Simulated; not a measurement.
# Geometry relaxation of GaPt12 (part 2 of 2)

Continued. System: GaPt12 (slab, 13 atoms in the cell). Method: DFT PBEsol, scalar-relativistic, plane waves, PAW, no spin polarisation; cutoff 420 eV, 3×3×1 k-mesh, Fermi–Dirac smearing of 0.15 eV. The input holds or restrains some coordinates. It belongs to a series of runs on one base structure; here: start relaxed.

Geometry of the input (Å; fractional positions):
```
5.5437  0.0000  0.0000
2.7719  4.8010  0.0000
0.0000  0.0000  16.5264
Pt 0.1667  0.1667  0.0605
Pt 0.6667  0.1667  0.0605
Pt 0.1667  0.6667  0.0605
Pt 0.6667  0.6667  0.0605
Pt -0.1667  0.3333  0.1975
Pt 0.3333  0.3333  0.1975
Pt -0.1667  0.8333  0.1975
Pt 0.3333  0.8333  0.1975
Pt 0.0000  0.0000  0.3344
Pt 0.5000  0.0000  0.3344
Pt 0.0000  0.5000  0.3344
Pt 0.5000  0.5000  0.3344
Ga 0.1508  0.1637  0.4663
```

**Output, continued**
```
  k-point 0: bands = ["-91.5290", "-91.5107", "-91.5106", "-91.4627", "-91.2355", "-91.2181", "-91.2177", "-91.0755", "-91.0461", "-91.0330", "-91.0330", "-91.0077", "-45.9095", "-45.8874", "-45.8873", "-45.7595", "-45.7406", "-45.7224", "-45.7223", "-45.6236", "-45.6206", "-45.6154", "-45.6152", "-45.5787", "-45.5786", "-45.5190", "-45.5188", "-45.4667", "-45.4666", "-45.4537", "-45.3836", "-45.3832", "-45.3642", "-45.2782", "-45.2369", "-45.2365", "-45.2164", "-45.2164", "-45.2045", "-45.1821", "-45.1821", "-45.1233", "-45.1232", "-45.0957", "-45.0545", "-45.0376", "-45.0376", "-45.0197", "-7.3689", "-7.3688", "-7.3566", "-7.2955", "-7.2954", "-2.4542", "-1.0641", "-0.1412", "0.2416", "0.3515", "0.3517", "0.5137", "0.5576", "0.5578", "0.8221", "1.0853", "1.0853", "1.1747", "1.1983", "1.1985", "1.7401", "2.6093", "2.6097", "2.8949", "3.0761", "3.0769", "3.1317", "3.2430", "3.4218", "3.4218", "3.7009", "3.7010", "3.8809", "3.8821", "3.8825", "3.9265", "3.9745", "3.9746", "4.2859", "4.2871", "4.5129", "5.2747", "5.2749", "5.4418", "5.4763", "5.5081", "5.5091", "5.5566", "5.5572", "6.0999", "6.1005", "6.4761", "6.4764", "6.6277", "6.7136", "6.7507", "6.7510", "6.8130", "6.8943", "6.8956", "7.1881", "7.2105", "7.2107", "7.4599", "7.4973", "7.4975", "7.6353", "7.6354", "7.6456", "7.7150", "7.7624", "7.7638", "8.2742", "9.3140", "9.6685", "9.6695", "9.6961", "9.6966", "9.8423", "10.5181", "10.5191", "11.6860", "12.3477", "13.0593", "13.0811", "13.0816", "13.1423", "13.5387", "13.5402", "13.9502", "14.3092", "14.7746", "14.7768"]
  k-point 1: bands = ["-91.5246", "-91.5144", "-91.5106", "-91.4634", "-91.2319", "-91.2214", "-91.2179", "-91.0735", "-91.0449", "-91.0362", "-91.0330", "-91.0079", "-45.8597", "-45.8386", "-45.8044", "-45.7430", "-45.7210", "-45.7127", "-45.7099", "-45.6691", "-45.6635", "-45.6134", "-45.5976", "-45.5949", "-45.5412", "-45.5341", "-45.5338", "-45.4323", "-45.4314", "-45.4179", "-45.4172", "-45.3853", "-45.3661", "-45.2702", "-45.2636", "-45.2531", "-45.2462", "-45.2387", "-45.2341", "-45.2111", "-45.1958", "-45.1903", "-45.1452", "-45.0910", "-45.0529", "-45.0418", "-45.0372", "-45.0198", "-7.3698", "-7.3685", "-7.3545", "-7.2955", "-7.2949", "-1.5449", "-0.3790", "0.1592", "0.6601", "0.8137", "0.9540", "1.0238", "1.1266", "1.1481", "1.2329", "1.3246", "1.5258", "1.5402", "1.8079", "2.0418", "2.1053", "2.6328", "2.6351", "2.7424", "2.8710", "2.9608", "3.1057", "3.1714", "3.2234", "3.3112", "3.4565", "3.4577", "3.6459", "3.8634", "3.8962", "3.9830", "4.0313", "4.0687", "4.0972", "4.2179", "4.4663", "4.4884", "4.5649", "4.6744", "4.8314", "4.8417", "4.9176", "4.9566", "5.0012", "5.1146", "5.3264", "5.3781", "5.4211", "5.6848", "5.7430", "5.8862", "6.0141", "6.0872", "6.1619", "6.1823", "6.3253", "6.3922", "6.5484", "6.5712", "6.6322", "6.7877", "6.9081", "6.9964", "7.1815", "7.1937", "7.8853", "8.8593", "8.9482", "9.0876", "9.3513", "9.6863", "10.0469", "10.6897", "11.1467", "11.6593", "12.5646", "12.8128", "12.9682", "13.3352", "13.4536", "13.6051", "13.9932", "14.4823", "14.4969", "15.0166", "15.2794", "15.6425", "15.6976"]
  k-point 2: bands = ["-91.5246", "-91.5144", "-91.5107", "-91.4634", "-91.2319", "-91.2211", "-91.2181", "-91.0735", "-91.0449", "-91.0362", "-91.0330", "-91.0079", "-45.8597", "-45.8386", "-45.8044", "-45.7430", "-45.7210", "-45.7127", "-45.7100", "-45.6691", "-45.6635", "-45.6134", "-45.5977", "-45.5950", "-45.5412", "-45.5339", "-45.5338", "-45.4323", "-45.4313", "-45.4179", "-45.4172", "-45.3853", "-45.3664", "-45.2703", "-45.2635", "-45.2531", "-45.2460", "-45.2387", "-45.2343", "-45.2110", "-45.1958", "-45.1903", "-45.1452", "-45.0910", "-45.0529", "-45.0418", "-45.0372", "-45.0198", "-7.3697", "-7.3685", "-7.3545", "-7.2955", "-7.2949", "-1.5450", "-0.3791", "0.1592", "0.6600", "0.8137", "0.9541", "1.0238", "1.1267", "1.1480", "1.2328", "1.3247", "1.5257", "1.5402", "1.8079", "2.0419", "2.1052", "2.6329", "2.6352", "2.7423", "2.8710", "2.9609", "3.1056", "3.1716", "3.2234", "3.3114", "3.4567", "3.4577", "3.6460", "3.8636", "3.8964", "3.9830", "4.0313", "4.0686", "4.0971", "4.2179", "4.4660", "4.4884", "4.5650", "4.6745", "4.8315", "4.8418", "4.9177", "4.9566", "5.0011", "5.1147", "5.3262", "5.3781", "5.4212", "5.6849", "5.7429", "5.8862", "6.0139", "6.0872", "6.1618", "6.1822", "6.3253", "6.3923", "6.5484", "6.5712", "6.6324", "6.7878", "6.9083", "6.9965", "7.1814", "7.1936", "7.8853", "8.8593", "8.9482", "9.0876", "9.3511", "9.6863", "10.0466", "10.6895", "11.1466", "11.6594", "12.5646", "12.8128", "12.9679", "13.3352", "13.4534", "13.6050", "13.9932", "14.4825", "14.4969", "15.0166", "15.2792", "15.6427", "15.6978"]
  k-point 4: bands = ["-91.5192", "-91.5190", "-91.5111", "-91.4637", "-91.2284", "-91.2246", "-91.2180", "-91.0725", "-91.0413", "-91.0413", "-91.0324", "-91.0080", "-45.7912", "-45.7903", "-45.7460", "-45.7386", "-45.7369", "-45.7229", "-45.7220", "-45.7126", "-45.6922", "-45.6138", "-45.5922", "-45.5899", "-45.5530", "-45.5492", "-45.4823", "-45.4438", "-45.4332", "-45.4133", "-45.3767", "-45.3644", "-45.3307", "-45.3292", "-45.3207", "-45.2623", "-45.2527", "-45.2357", "-45.2320", "-45.2311", "-45.1977", "-45.1971", "-45.1914", "-45.0886", "-45.0495", "-45.0475", "-45.0362", "-45.0199", "-7.3701", "-7.3684", "-7.3535", "-7.2951", "-7.2949", "-0.3424", "-0.0196", "0.0488", "0.3721", "1.2649", "1.3139", "1.6224", "1.7408", "1.8341", "1.8511", "1.8654", "1.8918", "1.9395", "2.1112", "2.1131", "2.1177", "2.4508", "2.4580", "2.5504", "2.5914", "2.7286", "2.8537", "2.9084", "2.9936", "3.1346", "3.2109", "3.2957", "3.3036", "3.3441", "3.4246", "3.5732", "3.6223", "3.9515", "3.9982", "4.0372", "4.0759", "4.1807", "4.2326", "4.2352", "4.2408", "4.5383", "4.7235", "4.8029", "5.1027", "5.1671", "5.2801", "5.3081", "5.3642", "5.5869", "5.6744", "5.7309", "5.9973", "6.1083", "6.2464", "6.2762", "6.3251", "6.5119", "6.5416", "6.5505", "6.5781", "6.5892", "6.6030", "6.6802", "6.7126", "6.7296", "6.7753", "7.2037", "8.3589", "8.7268", "9.2282", "10.7157", "10.8694", "11.9174", "11.9607", "11.9679", "12.2746", "13.0417", "13.0860", "13.5071", "13.6353", "13.7558", "14.2503", "14.5014", "14.8161", "14.8236", "14.9579", "15.0301", "15.7860"]
--- Relaxed structure (4 steps of the walk, 4 accepted, 0 SCFs on fresh bases) ---
  F+E_penalty+E_count = -152345.39232771 eV   max|allowed force component| = 3.976e-3 eV/Å
  atoms:
    - { symbol: Pt, position: [0.1666667, 0.1666667, 0.0605092] }
    - { symbol: Pt, position: [0.6666667000000001, 0.1666667, 0.0605092] }
    - { symbol: Pt, position: [0.1666667, 0.6666667000000001, 0.0605092] }
    - { symbol: Pt, position: [0.6666667, 0.6666667000000001, 0.0605092] }
    - { symbol: Pt, position: [-0.1665533198739829, 0.333193196546072, 0.197635563919572] }
    - { symbol: Pt, position: [0.33311965676229327, 0.33319329552204097, 0.19763479840881493] }
    - { symbol: Pt, position: [-0.16678778560586832, 0.8333051448283059, 0.19651234807050463] }
    - { symbol: Pt, position: [0.3331208019994754, 0.833517608877678, 0.1976368131126254] }
    - { symbol: Pt, position: [-0.0028041037719402683, -0.0027089058686714427, 0.3368686787643318] }
    - { symbol: Pt, position: [0.5050990152973653, -0.002680133365027069, 0.3368773121379336] }
    - { symbol: Pt, position: [-0.0027913534201310652, 0.5052257045572627, 0.33687075124833615] }
    - { symbol: Pt, position: [0.499835263575347, 0.4999432657779666, 0.33487414295049905] }
    - { symbol: Ga, position: [0.16632010449322907, 0.16663526258922517, 0.451046262152601] }
```

**Trajectory as extended XYZ (Å, eV, eV/Å), 4 frames, from step=1 to step=4**
```
13
Lattice="5.5437 0.0000 0.0000 2.7719 4.8010 0.0000 0.0000 0.0000 16.5264" Properties=species:S:1:pos:R:3:forces:R:3 step=1 energy=-152345.15378
Pt    1.3859    0.8002    1.0000   -0.0033  -0.0004   0.1143
Pt    4.1578    0.8002    1.0000    0.0032   0.0457  -0.0251
Pt    2.7719    3.2007    1.0000    0.0385  -0.0202  -0.0154
Pt    5.5437    3.2007    1.0000   -0.0423  -0.0260  -0.0425
Pt    0.0000    1.6003    3.2632   -0.0226   0.0163  -0.1174
Pt    2.7719    1.6003    3.2632    0.0259   0.0131  -0.0962
Pt    1.3859    4.0008    3.2632   -0.0139  -0.0019  -0.2954
Pt    4.1578    4.0008    3.2632    0.0045  -0.0279  -0.1093
Pt    0.0000    0.0000    5.5264    0.0082   0.0025   0.6086
Pt    2.7719    0.0000    5.5264   -0.0562   0.0322   0.5787
Pt    1.3859    2.4005    5.5264    0.0013  -0.0494   0.5983
Pt    4.1578    2.4005    5.5264   -0.0064  -0.0009   0.0907
Ga    1.2896    0.7859    7.7064    0.0632   0.0171  -1.2909
13
Lattice="5.5437 0.0000 0.0000 2.7719 4.8010 0.0000 0.0000 0.0000 16.5264" Properties=species:S:1:pos:R:3:forces:R:3 step=2 energy=-152345.37721
Pt    1.3859    0.8002    1.0000    0.0018   0.0007   0.1951
Pt    4.1578    0.8002    1.0000   -0.0041   0.0944  -0.0616
Pt    2.7719    3.2007    1.0000    0.0783  -0.0486  -0.0498
Pt    5.5437    3.2007    1.0000   -0.0853  -0.0479  -0.0802
Pt   -0.0022    1.6008    3.2664    0.0220  -0.0158   0.0834
Pt    2.7716    1.6007    3.2701   -0.0295  -0.0156   0.0628
Pt    1.3815    4.0001    3.2421    0.0075   0.0011   0.1799
Pt    4.1567    3.9993    3.2676   -0.0039   0.0291   0.0757
Pt   -0.0227   -0.0133    5.5691   -0.0388  -0.0051   0.0327
Pt    2.7811   -0.0065    5.5834    0.0079  -0.0274   0.0167
Pt    1.3850    2.4174    5.5789   -0.0346   0.0240   0.0170
Pt    4.1558    2.3999    5.5579   -0.0047  -0.0013  -0.1307
Ga    1.3290    0.7938    7.5148    0.0834   0.0124  -0.3410
13
Lattice="5.5437 0.0000 0.0000 2.7719 4.8010 0.0000 0.0000 0.0000 16.5264" Properties=species:S:1:pos:R:3:forces:R:3 step=3 energy=-152345.38559
Pt    1.3859    0.8002    1.0000   -0.0025  -0.0005   0.1691
Pt    4.1578    0.8002    1.0000   -0.0002   0.0702  -0.0583
Pt    2.7719    3.2007    1.0000    0.0592  -0.0343  -0.0551
Pt    5.5437    3.2007    1.0000   -0.0636  -0.0366  -0.0618
Pt    0.0002    1.5992    3.2656   -0.0173   0.0050  -0.0975
Pt    2.7687    1.5989    3.2655    0.0180   0.0126  -0.0978
Pt    1.3832    4.0004    3.2519    0.0119   0.0025  -0.1696
Pt    4.1566    4.0024    3.2657   -0.0062  -0.0190  -0.0974
Pt   -0.0256   -0.0149    5.5512   -0.0333  -0.0087   0.0487
Pt    2.7928   -0.0128    5.5542    0.0308  -0.0308   0.0413
Pt    1.3854    2.4270    5.5524   -0.0205   0.0390   0.0461
Pt    4.1553    2.3998    5.5184    0.0140   0.0024   0.1020
Ga    1.3775    0.8007    7.4131    0.0097  -0.0019   0.2298
13
Lattice="5.5437 0.0000 0.0000 2.7719 4.8010 0.0000 0.0000 0.0000 16.5264" Properties=species:S:1:pos:R:3:forces:R:3 step=4 energy=-152345.39233
Pt    1.3859    0.8002    1.0000   -0.0006  -0.0002   0.1773
Pt    4.1578    0.8002    1.0000   -0.0005   0.0805  -0.0628
Pt    2.7719    3.2007    1.0000    0.0691  -0.0403  -0.0624
Pt    5.5437    3.2007    1.0000   -0.0705  -0.0405  -0.0632
Pt    0.0002    1.5997    3.2662    0.0010  -0.0005   0.0009
Pt    2.7703    1.5997    3.2662   -0.0006  -0.0004   0.0011
Pt    1.3852    4.0007    3.2476    0.0011   0.0000   0.0009
Pt    4.1571    4.0017    3.2662    0.0001   0.0011   0.0008
Pt   -0.0231   -0.0130    5.5672   -0.0029  -0.0012   0.0025
Pt    2.7927   -0.0129    5.5674    0.0020  -0.0015   0.0036
Pt    1.3849    2.4256    5.5673   -0.0007   0.0030   0.0030
Pt    4.1567    2.4002    5.5343    0.0005   0.0001   0.0025
Ga    1.3839    0.8000    7.4542    0.0020  -0.0002  -0.0040
```

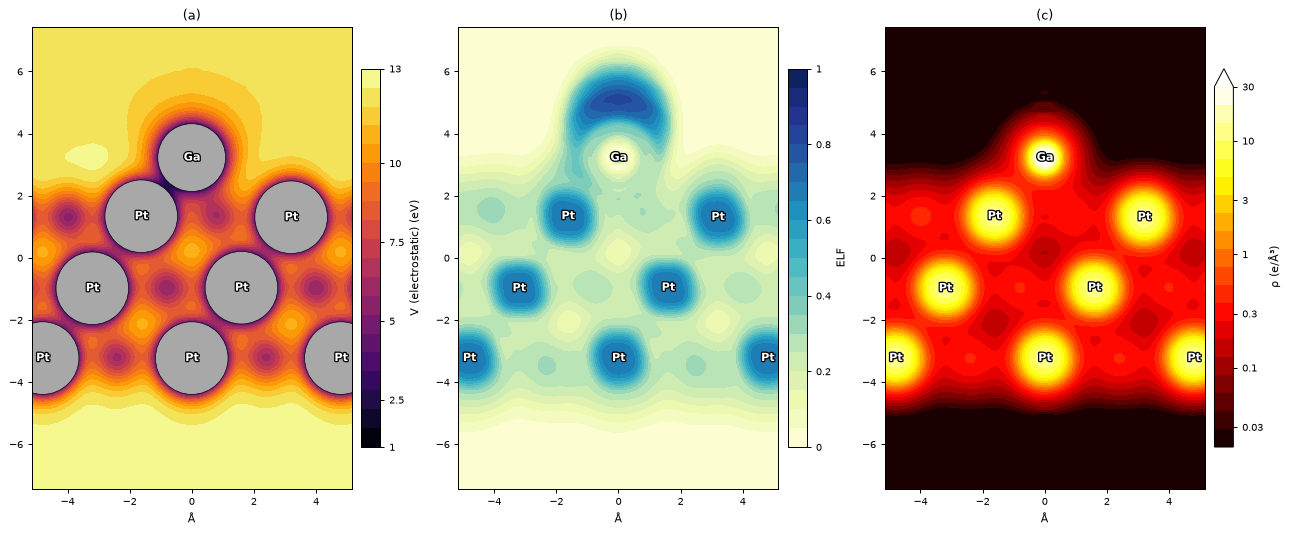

Figure 1. (a) electrostatic potential (local pseudopotential plus Hartree) felt by an electron; (b) ELF; (c) valence charge density (pseudo) on the (11̄0) plane of the calculation cell, a cut from vacuum to vacuum. Grey discs, where drawn, cover atomic cores. The section cuts through Pt and Ga sites. Ga–Pt (2.49 Å): the density is about 0.49 e/Å³ at the midpoint; the ELF is about 0.35 at the midpoint; no shared electron pair. Pt–Pt (2.77 Å): ρ at the midpoint is about 0.38 e/Å³; the ELF is about 0.30 at the midpoint; no localised pair between them. Pt–Pt (2.80 Å): ρ is about 0.35 e/Å³ halfway; the ELF is about 0.25 at the midpoint (no shared electron pair). The density dies away to nearly zero in the vacuum. The strong features right at Pt and Ga lie inside the PAW spheres (semicore, d or f shells) and say nothing about bonding. The plotted fields are those of the smooth pseudo-waves, so they aren't physical inside the PAW spheres.

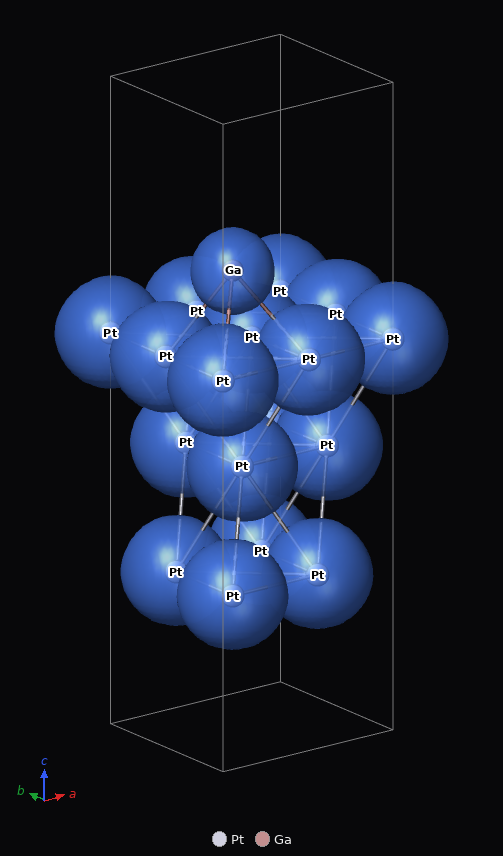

Figure 2. Isosurface of the valence charge density (pseudo) at 0.6 e/Å³ (blue), seen slightly off an axis. Sticks mark near contacts. At this value the density breaks into separate islands; it holds about 80 % of the electrons treated as valence (semicore included). It is pinched off along the Ga–Pt (2.49 Å), Pt–Pt (2.73 Å), Pt–Pt (2.77 Å) and Pt–Pt (2.81 Å) contacts. On the grid the lowest density along these lines, outside the cores, is 0.44 e/Å³ (Ga–Pt, 2.49 Å), 0.41 e/Å³ (Pt–Pt, 2.73 Å), 0.38 e/Å³ (Pt–Pt, 2.77 Å) and 0.35 e/Å³ (Pt–Pt, 2.81 Å).

**Summary**

| quantity | value |
| --- | --- |
| outcome | converged under the restraints of the input |
| electrons treated | 229 |
| free energy | −152345.3923 eV |
| Fermi energy | 6.940 eV |
| final volume | 439.86 Å³ |
| largest force (length of the vector) at the end, held atoms and coordinates included | 0.177 eV/Å |
| hardware | 4 threads of Intel Xeon (Granite Rapids), 16 GiB of memory available, shared host |
| wall time | 29 s (CPU time 1.8 min) |
| peak memory | 1.7 GiB |

**Notes**

Warnings of the run: the exchange-correlation potential is rough where the density is thin. Spin–orbit coupling is left out, which matters for Pt.
